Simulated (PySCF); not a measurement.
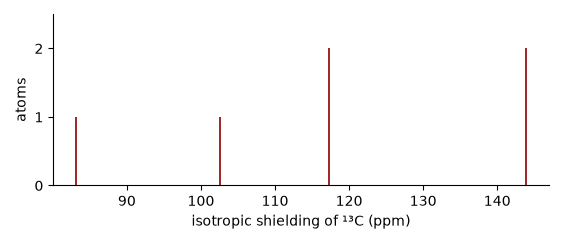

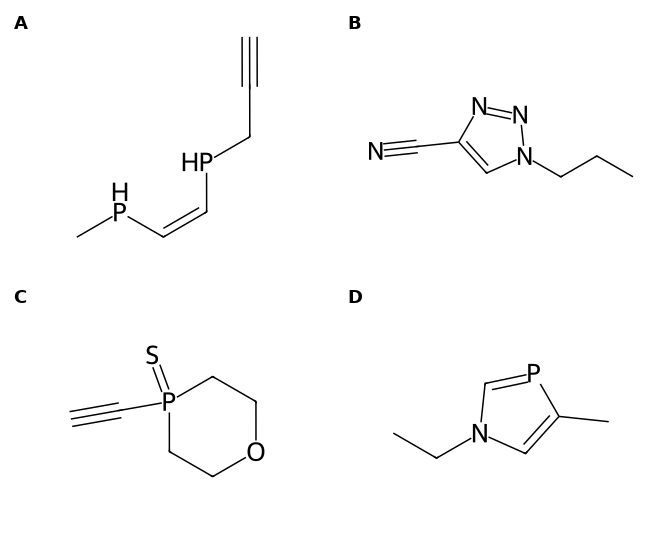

The sticks are computed shieldings of one of the molecules, for one fixed geometry (GFN2-xTB) with near-equal lines merged to their mean. Low shielding means a high chemical shift. Method: GIAO PBE0/pcSseg-1 NMR shielding, non-relativistic, gas phase (PySCF 2.14.0).

### Match the spectrum to a structure.

C, `C#CP1(=S)CCOCC1`. Its 6 C atoms give lines at 83.1, 102.6, 117.3 (2 atoms), 143.9 (2 atoms) ppm.

The geometry is semi-empirical. Around P such bond lengths and angles can be off by a tenth of an ångström or more and by several degrees, and values that hang on the shape move with them.

Time and hardware: 4 timed runs behind this (PBE0/pcSseg-1 NMR shielding; inputs of 18 atoms) took 89 s to 2 min of wall time each, on one thread (processor not recorded).
